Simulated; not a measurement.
```yaml
atoms:
  - { symbol: C, position_ang: [-1.6467, -1.3351, 0.8085] }
  - { symbol: C, position_ang: [1.5987, 0.7147, -0.8936] }
  - { symbol: F, position_ang: [-0.0099, 2.6185, 1.3132] }
  - { symbol: N, position_ang: [-0.7811, -0.2191, 0.6849] }
  - { symbol: O, position_ang: [-1.2423, 1.6700, -1.3127] }
  - { symbol: W, position_ang: [-0.2251, 1.2827, -0.0006] }
  - { symbol: H, position_ang: [-2.4340, -1.3353, 0.0336] }
  - { symbol: H, position_ang: [-1.0692, -2.2701, 0.7095] }
  - { symbol: H, position_ang: [-2.1286, -1.3492, 1.8007] }
  - { symbol: H, position_ang: [2.2999, 0.3710, -0.1145] }
  - { symbol: H, position_ang: [1.4668, -0.1020, -1.6194] }
  - { symbol: H, position_ang: [2.0341, 1.5817, -1.4200] }
```

Geometry: PBE0-D4/def2-SVP; core potentials replace the inner electrons of W.

Method: isolated molecule in a Gaussian basis; Kohn-Sham density functional theory, functional PBE0.

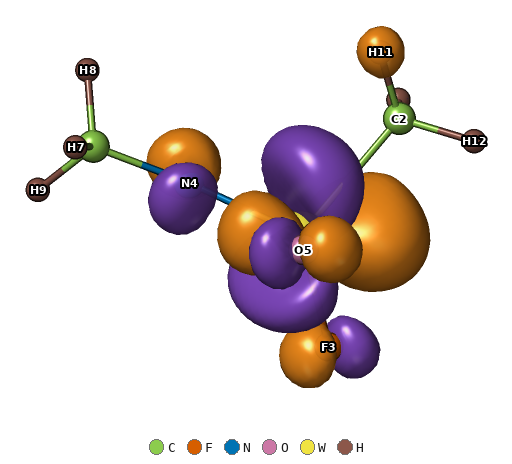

C₂H₆FNOW (SMILES C[N]=[W]([CH3])(=[O])[F]). The LUMO at ±0.15 Å⁻³ᐟ² (orange and purple are the two phases), seen across its widest extent.

What is the character of this orbital?

Answer. By Hirshfeld shares it lies mainly on W6 (about 60 %), N4 (about 10 %), O5 (about 10 %), F3 (about 10 %) and C2 (about 5 %). Its energy is −1.82 eV.

The run behind this (12 atoms in its input) took 8.4 s of wall time on 2 threads of Arm Neoverse V2. Launch command: `dft run input.yaml --threads 2 --pin off --max-ram 6090MiB --events-out events.jsonl --progress --plain --runs-dir runs`. The host was shared with other jobs. The program was a development build.
